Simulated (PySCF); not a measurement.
AlF$_{2}$H$_{4}$NSi ((F)2Al-NH-SiH3)

The calculation's input:

```
{"job": {"kind": "uv", "xc": "CAM-B3LYP", "basis": "def2-SVPD", "ip": true, "nstates": 15}, "charge": 0, "multiplicity": 1}
Al    -1.376153    -0.833247    -0.675198
F     -2.274022     0.454712    -1.187345
F     -1.964948    -2.357354    -0.929139
N      0.178416    -0.615705     0.128738
Si     1.047230     0.855915     0.482356
H      0.649957    -1.473596     0.410439
H      2.352715     0.926613    -0.246070
H      1.341151     0.986196     1.943634
H      0.178392     1.987036     0.046915
```

Launched as:

```sh
OMP_NUM_THREADS=1 python probes_run.py task.json out
```

Geometry: PBE0-D3(BJ)/def2-SVP.

Level of theory: CAM-B3LYP/def2-SVPD, SCF density, gas phase (PySCF).

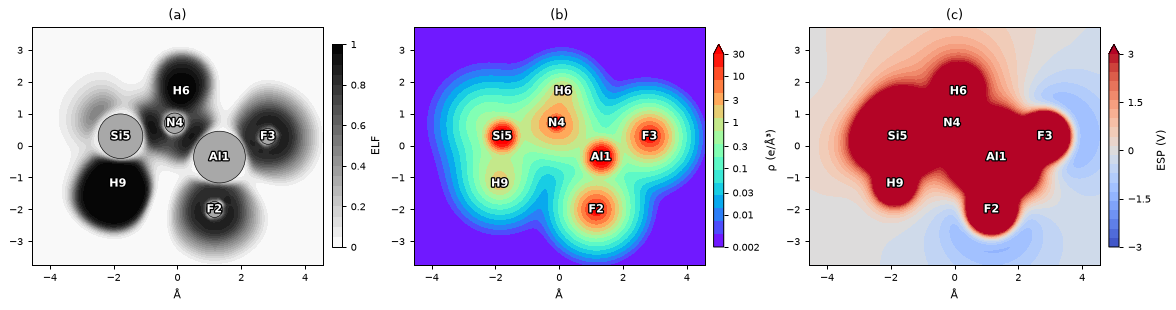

Figure 1. (a) electron localisation function; (b) electron density; (c) molecular electrostatic potential on the plane of atoms Al1, N4 and H6. Grey discs cover the atomic cores in the ELF map.

> Describe what can be read from this map.

- The plane passes through Al, F, N, Si and H nuclei.
- Al–F (1.65 Å): ρ is about 0.83 e/Å³ halfway; the ELF peaks at about 0.85 in the valence shell of F, 0.6 Å from its nucleus, and is about 0.30 at the midpoint.
- Si–N (1.75 Å): the density is about 1 e/Å³ at the midpoint; the ELF peaks at about 0.90 between the atoms; a polar covalent bond.
- Al–N (1.76 Å): ρ at the midpoint is about 0.87 e/Å³; the ELF peaks at about 0.90 in the valence shell of N, 0.7 Å from its nucleus, and is about 0.60 at the midpoint.
- N–H (1.02 Å): ρ at the midpoint is about 2.7 e/Å³; the ELF climbs to about 1 towards the hydrogen, as it does in any bond to H (an ordinary covalent bond to hydrogen).
- Si–H (1.49 Å): the density is about 0.78 e/Å³ at the midpoint; the ELF climbs to about 1 towards the hydrogen.
- The ELF also peaks beside F2 and F3, away from the bonds: lone-pair regions.
- In this plane, outside the dense part of the molecule, the potential is most negative (−1.3 V) near F2.

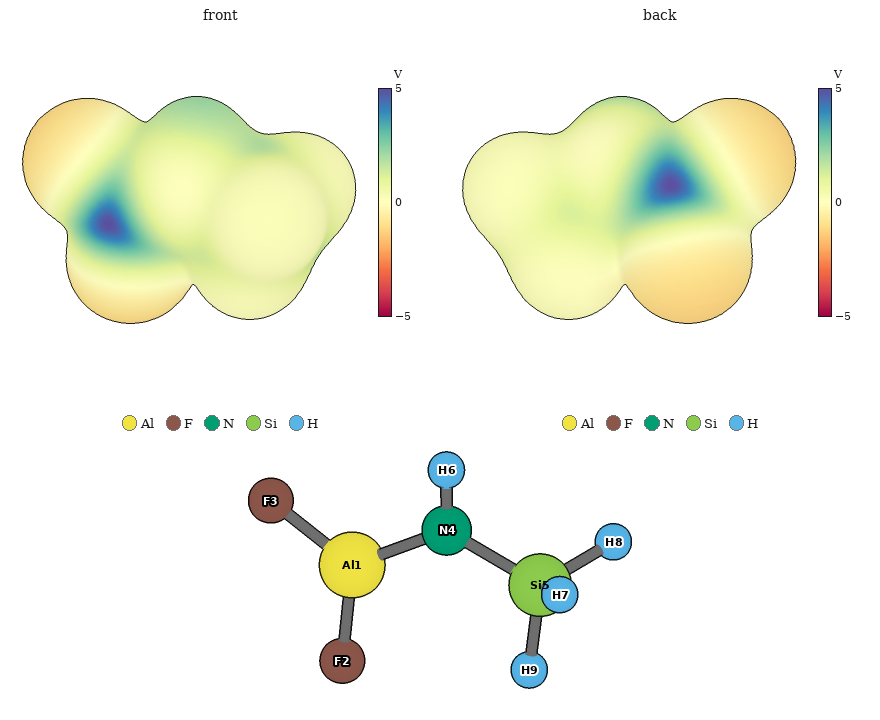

Figure 2. The electrostatic potential painted on the density surface at 0.002 e/bohr³, seen from the front and from behind; red is negative and blue positive. The bare structure is drawn below in the same view.

> Which sites attract a positive test charge, and which a negative one?

A positive charge is drawn to the negative regions and a negative charge to the positive ones. The most negative region (about −1.2 V) lies over F2 and F3, the most positive (about +4.7 V) over Al1.

The TDDFT CAM-B3LYP/def2-SVPD run behind this (9 atoms in its input) took 72 s (wall time) on one thread of Arm Neoverse N1, with a peak memory of 0.68 GiB. The host was shared with other jobs.
